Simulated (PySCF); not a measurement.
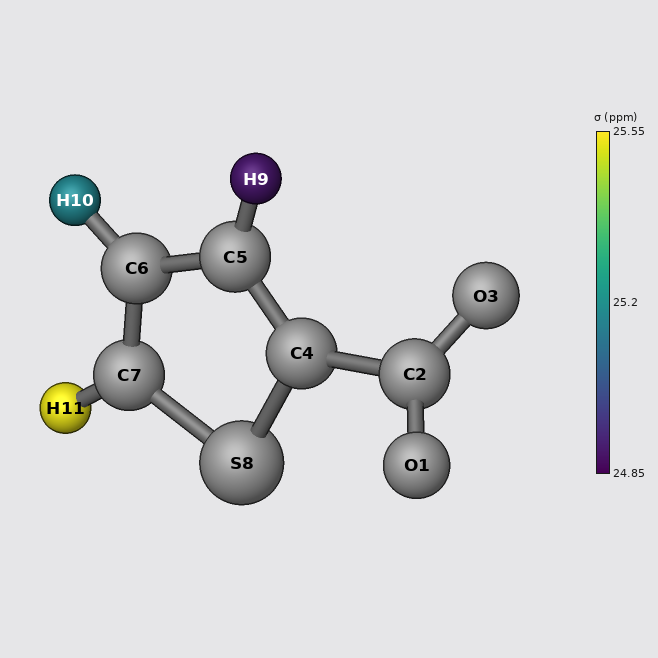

Atoms are coloured by their isotropic NMR shieldings (H only, the others grey). Charge −1, singlet. Geometry: an image of a reaction path computed with GFN2-xTB, not a minimum. Level of theory: GIAO PBE0/pcSseg-1 NMR shielding, non-relativistic, gas phase (PySCF 2.14.0).

List the isotropic NMR shieldings of the H atoms.

```tsv
atom	σ (ppm)
H9	24.90
H10	25.17
H11	25.53
```

Cost: the PBE0/pcSseg-1 NMR shielding run behind this (11 atoms in its input) took 13 s of wall time on one thread of Arm Neoverse V2, with a peak memory of 0.82 GiB. The host was shared with other jobs.
